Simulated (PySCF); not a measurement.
## Run report: RaS, single-point calculation

System: RaS.
Method: UKS-o3lyp/jorge-dzp-dkh (PySCF 2.14.0).

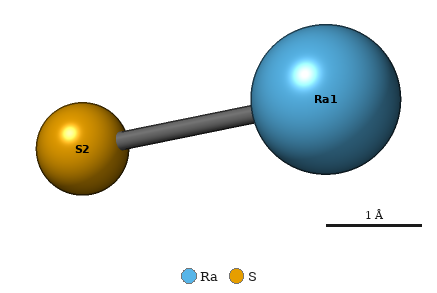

Fig. 1: The structure as given in the input (ball-and-stick view, seen at a tilt; atoms are numbered from 1 in the order of the input). Sticks mark near contacts. Bond lengths as drawn: Ra–S 3.05 Å.

The input:
```python
from pyscf import gto, dft

mol = gto.M(
    atom='Ra 0 0 0; S 0 0 3.053',
    basis='jorge-dzp-dkh',
    charge=0,
    spin=0,
    symmetry=True,
    verbose=3,
)
mf = dft.UKS(mol, xc='o3lyp')
mf = mf.sfx2c1e()
mf.kernel()
mf.analyze()
print('orbital energies (hartree):', [e[max(0, n-3):n+3].round(4) for e, n in zip(mf.mo_energy, mol.nelec)])
```

Run as:
```bash
OMP_NUM_THREADS=1 python input.py
```

The program's output:
```
converged SCF energy = -25373.5611218633  <S^2> = 3.2348169e-10  2S+1 = 1
TODO: total wave-function symmetry for Coov
alpha occupancy for each irrep:     A1  E1x  E1y  E2x  E2y  E3x  E3y
                                    24   12   12    0    0    0    0
beta  occupancy for each irrep:     A1  E1x  E1y  E2x  E2y  E3x  E3y
                                    24   12   12    0    0    0    0
**** MO energy ****
alpha MO #1 (A1 #1), energy= -3817.91361414119 occ= 1
alpha MO #2 (A1 #2), energy= -702.565619888991 occ= 1
alpha MO #3 (A1 #3), energy= -597.112485483967 occ= 1
alpha MO #4 (E1x #1), energy= -597.112314912518 occ= 1
alpha MO #5 (E1y #1), energy= -597.112314912518 occ= 1
alpha MO #6 (A1 #4), energy= -175.157934219635 occ= 1
alpha MO #7 (A1 #5), energy= -144.836164505779 occ= 1
alpha MO #8 (E1x #2), energy= -144.835548411007 occ= 1
alpha MO #9 (E1y #2), energy= -144.835548411007 occ= 1
alpha MO #10 (A1 #6), energy= -115.649681228594 occ= 1
alpha MO #11 (E1x #3), energy= -115.649555162943 occ= 1
alpha MO #12 (E1y #3), energy= -115.649555162943 occ= 1
alpha MO #13 (E2x #1), energy= -115.649342896492 occ= 1
alpha MO #14 (E2y #1), energy= -115.649342896492 occ= 1
alpha MO #15 (A1 #7), energy= -88.6173263444825 occ= 1
alpha MO #16 (A1 #8), energy= -43.2515502322349 occ= 1
alpha MO #17 (A1 #9), energy= -33.1937561677591 occ= 1
alpha MO #18 (E1x #4), energy= -33.1936845256395 occ= 1
alpha MO #19 (E1y #4), energy= -33.1936845256395 occ= 1
alpha MO #20 (A1 #10), energy= -21.8610532606417 occ= 1
alpha MO #21 (E2x #2), energy= -21.8608623073878 occ= 1
alpha MO #22 (E2y #2), energy= -21.8608623073878 occ= 1
alpha MO #23 (E1x #5), energy= -21.8607750194061 occ= 1
alpha MO #24 (E1y #5), energy= -21.8607750194061 occ= 1
alpha MO #25 (E3x #1), energy= -10.4256913643909 occ= 1
alpha MO #26 (E3y #1), energy= -10.4256913643909 occ= 1
alpha MO #27 (E2x #3), energy= -10.4255490460466 occ= 1
alpha MO #28 (E2y #3), energy= -10.4255490460466 occ= 1
alpha MO #29 (E1x #6), energy= -10.4255123329262 occ= 1
alpha MO #30 (E1y #6), energy= -10.4255123329262 occ= 1
alpha MO #31 (A1 #11), energy= -10.4255096207241 occ= 1
alpha MO #32 (A1 #12), energy= -8.88547263279156 occ= 1
alpha MO #33 (A1 #13), energy= -7.73838740900933 occ= 1
alpha MO #34 (E1x #7), energy= -6.11834625762031 occ= 1
alpha MO #35 (E1y #7), energy= -6.11834625762031 occ= 1
alpha MO #36 (A1 #14), energy= -6.11487343569872 occ= 1
alpha MO #37 (A1 #15), energy= -5.67455886458168 occ= 1
alpha MO #38 (E1x #8), energy= -5.66783094954514 occ= 1
alpha MO #39 (E1y #8), energy= -5.66783094954514 occ= 1
alpha MO #40 (E2x #4), energy= -2.60096146268923 occ= 1
alpha MO #41 (E2y #4), energy= -2.60096146268923 occ= 1
alpha MO #42 (E1x #9), energy= -2.59704748285822 occ= 1
alpha MO #43 (E1y #9), energy= -2.59704748285822 occ= 1
alpha MO #44 (A1 #16), energy= -2.59605902747676 occ= 1
alpha MO #45 (A1 #17), energy= -1.2445150724723 occ= 1
alpha MO #46 (E1x #10), energy= -0.674634307662965 occ= 1
alpha MO #47 (E1y #10), energy= -0.674634307662965 occ= 1
alpha MO #48 (A1 #18), energy= -0.659981241812622 occ= 1
alpha MO #49 (A1 #19), energy= -0.478409491697018 occ= 1
alpha MO #50 (A1 #20), energy= -0.133873106855741 occ= 1
alpha MO #51 (E1x #11), energy= -0.107614384835252 occ= 1
alpha MO #52 (E1y #11), energy= -0.107614384835252 occ= 1
alpha MO #53 (A1 #21), energy= -0.0838637396111803 occ= 0
alpha MO #54 (E2x #5), energy= 0.0183941753896311 occ= 0
alpha MO #55 (E2y #5), energy= 0.0183941753896311 occ= 0
alpha MO #56 (E1x #12), energy= 0.0403956160080385 occ= 0
alpha MO #57 (E1y #12), energy= 0.0403956160080385 occ= 0
alpha MO #58 (A1 #22), energy= 0.0652495137221916 occ= 0
alpha MO #59 (A1 #23), energy= 0.310176716726874 occ= 0
alpha MO #60 (E1x #13), energy= 0.383271632568117 occ= 0
alpha MO #61 (E1y #13), energy= 0.383271632568117 occ= 0
alpha MO #62 (A1 #24), energy= 0.431167666949028 occ= 0
alpha MO #63 (A1 #25), energy= 0.534072177681812 occ= 0
alpha MO #64 (E1x #14), energy= 0.540549166003303 occ= 0
alpha MO #65 (E1y #14), energy= 0.540549166003303 occ= 0
alpha MO #66 (A1 #26), energy= 0.617026430849409 occ= 0
alpha MO #67 (E2x #6), energy= 0.733598023696452 occ= 0
alpha MO #68 (E2y #6), energy= 0.733598023696452 occ= 0
alpha MO #69 (E1x #15), energy= 0.734252791823895 occ= 0
alpha MO #70 (E1y #15), energy= 0.734252791823895 occ= 0
alpha MO #71 (A1 #27), energy= 0.941496680166452 occ= 0
alpha MO #72 (E1x #16), energy= 2.87434868639539 occ= 0
alpha MO #73 (E1y #16), energy= 2.87434868639539 occ= 0
alpha MO #74 (A1 #28), energy= 2.88785152815676 occ= 0
alpha MO #75 (A1 #29), energy= 22.7129755774104 occ= 0
alpha MO #76 (A1 #30), energy= 145.895506685697 occ= 0
alpha MO #77 (A1 #31), energy= 731.456896084203 occ= 0
alpha MO #78 (A1 #32), energy= 3245.23929923599 occ= 0
beta  MO #1 (A1 #1), energy= -3817.91361414335 occ= 1
beta  MO #2 (A1 #2), energy= -702.565619890676 occ= 1
beta  MO #3 (A1 #3), energy= -597.112485483337 occ= 1
beta  MO #4 (E1x #1), energy= -597.112314913053 occ= 1
beta  MO #5 (E1y #1), energy= -597.112314913053 occ= 1
beta  MO #6 (A1 #4), energy= -175.157934220748 occ= 1
beta  MO #7 (A1 #5), energy= -144.836164504718 occ= 1
beta  MO #8 (E1x #2), energy= -144.835548411696 occ= 1
beta  MO #9 (E1y #2), energy= -144.835548411696 occ= 1
beta  MO #10 (A1 #6), energy= -115.64968122787 occ= 1
beta  MO #11 (E1x #3), energy= -115.649555163307 occ= 1
beta  MO #12 (E1y #3), energy= -115.649555163307 occ= 1
beta  MO #13 (E2x #1), energy= -115.649342897468 occ= 1
beta  MO #14 (E2y #1), energy= -115.649342897468 occ= 1
beta  MO #15 (A1 #7), energy= -88.6173262158841 occ= 1
beta  MO #16 (A1 #8), energy= -43.2515502338338 occ= 1
beta  MO #17 (A1 #9), energy= -33.1937561662326 occ= 1
beta  MO #18 (E1x #4), energy= -33.1936845271116 occ= 1
beta  MO #19 (E1y #4), energy= -33.1936845271116 occ= 1
beta  MO #20 (A1 #10), energy= -21.8610532594889 occ= 1
beta  MO #21 (E2x #2), energy= -21.8608623092497 occ= 1
beta  MO #22 (E2y #2), energy= -21.8608623092497 occ= 1
beta  MO #23 (E1x #5), energy= -21.8607750203111 occ= 1
beta  MO #24 (E1y #5), energy= -21.8607750203111 occ= 1
beta  MO #25 (E3x #1), energy= -10.4256913664825 occ= 1
beta  MO #26 (E3y #1), energy= -10.4256913664825 occ= 1
beta  MO #27 (E2x #3), energy= -10.4255490473687 occ= 1
beta  MO #28 (E2y #3), energy= -10.4255490473687 occ= 1
beta  MO #29 (E1x #6), energy= -10.4255123327591 occ= 1
beta  MO #30 (E1y #6), energy= -10.4255123327591 occ= 1
beta  MO #31 (A1 #11), energy= -10.4255096198897 occ= 1
beta  MO #32 (A1 #12), energy= -8.88547263794635 occ= 1
beta  MO #33 (A1 #13), energy= -7.73838730844462 occ= 1
beta  MO #34 (E1x #7), energy= -6.11834626314355 occ= 1
beta  MO #35 (E1y #7), energy= -6.11834626314355 occ= 1
beta  MO #36 (A1 #14), energy= -6.11487343471212 occ= 1
beta  MO #37 (A1 #15), energy= -5.67455856285274 occ= 1
beta  MO #38 (E1x #8), energy= -5.66783083232693 occ= 1
beta  MO #39 (E1y #8), energy= -5.66783083232693 occ= 1
beta  MO #40 (E2x #4), energy= -2.60096147374839 occ= 1
beta  MO #41 (E2y #4), energy= -2.60096147374839 occ= 1
beta  MO #42 (E1x #9), energy= -2.59704749136077 occ= 1
beta  MO #43 (E1y #9), energy= -2.59704749136077 occ= 1
beta  MO #44 (A1 #16), energy= -2.59605902937319 occ= 1
beta  MO #45 (A1 #17), energy= -1.24451508742706 occ= 1
beta  MO #46 (E1x #10), energy= -0.674634382598641 occ= 1
beta  MO #47 (E1y #10), energy= -0.674634382598641 occ= 1
beta  MO #48 (A1 #18), energy= -0.659981295607501 occ= 1
beta  MO #49 (A1 #19), energy= -0.478408461282724 occ= 1
beta  MO #50 (A1 #20), energy= -0.133871888978192 occ= 1
beta  MO #51 (E1x #11), energy= -0.107613989561645 occ= 1
beta  MO #52 (E1y #11), energy= -0.107613989561645 occ= 1
beta  MO #53 (A1 #21), energy= -0.0838627489093895 occ= 0
beta  MO #54 (E2x #5), energy= 0.0183942023693567 occ= 0
beta  MO #55 (E2y #5), energy= 0.0183942023693567 occ= 0
beta  MO #56 (E1x #12), energy= 0.0403951994608116 occ= 0
beta  MO #57 (E1y #12), energy= 0.0403951994608116 occ= 0
beta  MO #58 (A1 #22), energy= 0.0652494527599732 occ= 0
beta  MO #59 (A1 #23), energy= 0.310176662598669 occ= 0
beta  MO #60 (E1x #13), energy= 0.383271479924921 occ= 0
beta  MO #61 (E1y #13), energy= 0.383271479924921 occ= 0
beta  MO #62 (A1 #24), energy= 0.431167626296096 occ= 0
beta  MO #63 (A1 #25), energy= 0.53407293741185 occ= 0
beta  MO #64 (E1x #14), energy= 0.540549406106756 occ= 0
beta  MO #65 (E1y #14), energy= 0.540549406106756 occ= 0
beta  MO #66 (A1 #26), energy= 0.617027210878824 occ= 0
beta  MO #67 (E2x #6), energy= 0.733598454065735 occ= 0
beta  MO #68 (E2y #6), energy= 0.733598454065735 occ= 0
beta  MO #69 (E1x #15), energy= 0.734253879464098 occ= 0
beta  MO #70 (E1y #15), energy= 0.734253879464098 occ= 0
beta  MO #71 (A1 #27), energy= 0.941497281524123 occ= 0
beta  MO #72 (E1x #16), energy= 2.87434908658732 occ= 0
beta  MO #73 (E1y #16), energy= 2.87434908658732 occ= 0
beta  MO #74 (A1 #28), energy= 2.88785258134017 occ= 0
beta  MO #75 (A1 #29), energy= 22.7129757688067 occ= 0
beta  MO #76 (A1 #30), energy= 145.895506920659 occ= 0
beta  MO #77 (A1 #31), energy= 731.456896154482 occ= 0
beta  MO #78 (A1 #32), energy= 3245.23929923161 occ= 0
 ** Mulliken pop alpha/beta on meta-lowdin orthogonal AOs **
 ** Mulliken atomic charges   ( Nelec_alpha | Nelec_beta ) **
charge of  0Ra =      1.12367  (    43.43815     43.43817 )
charge of  1S =     -1.12367  (     8.56185      8.56183 )
Dipole moment(X, Y, Z, Debye):  0.00000,  0.00000, -13.18686
orbital energies (hartree): [array([-0.1339, -0.1076, -0.1076, -0.0839,  0.0184,  0.0184]), array([-0.1339, -0.1076, -0.1076, -0.0839,  0.0184,  0.0184])]
```

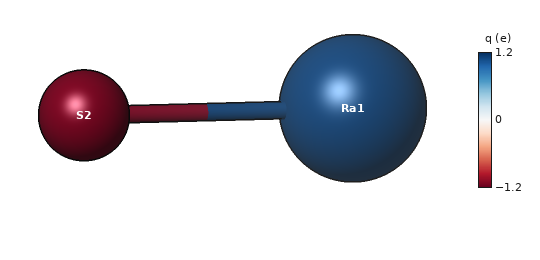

Fig. 2: meta-Löwdin charges, as the colour of each atom (ball-and-stick view, seen at a tilt; atoms are numbered from 1 in the order of the input). By element: Ra +1.12 and S −1.12 e.

Results in brief:

- outcome: converged
- SCF energy: −25373.561122 hartree
- dipole moment: 13.19 D
- hardware: 1 CPU thread, shared host
- wall time: 5.1 s

Hardware used: one thread of Arm Neoverse V2. The machine was shared with other jobs.
